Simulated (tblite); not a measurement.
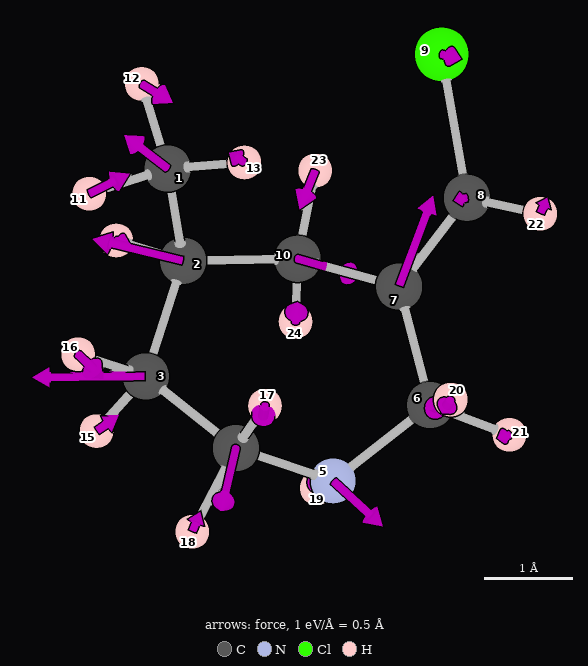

Starting geometry of C₈H₁₄ClN with the computed forces as purple arrows. Style: ball-and-stick. Shown face on.

The calculation used tblite 0.8.0, GFN2-xTB geometry optimisation, gas phase. 

### What follows when this structure is relaxed?

It isn't relaxed: the largest force vector, on a C atom, is 2.81 eV/Å. The final displacements have little in common with the starting forces (cosine between the two patterns 0.25). Over 74 geometry steps the energy falls by 21.8 kcal/mol. An H atom moves most after the best rigid fit: 0.65 Å. By element the largest moves are H 0.65 Å, N 0.19 Å, Cl 0.15 Å, C 0.14 Å. Some distances before and after: C–C 1.467 → 1.534 Å, C–H 1.135 → 1.092 Å, C–N 1.413 → 1.450 Å, C–C 1.491 → 1.520 Å. Bond angles that change, for instance: N–C–C 107.5° → 116.6°, C–C–C 125.5° → 117.9°, C–C–C 117.4° → 123.4°. Groups turn about C–C by about 25°.

Run time: the GFN2-xTB geometry optimisation behind this (24 atoms in its input) took 0.77 s (wall time) on one thread of Arm Neoverse V1, with a peak memory of 0.18 GiB. The host was shared with other jobs, which can slow a run.
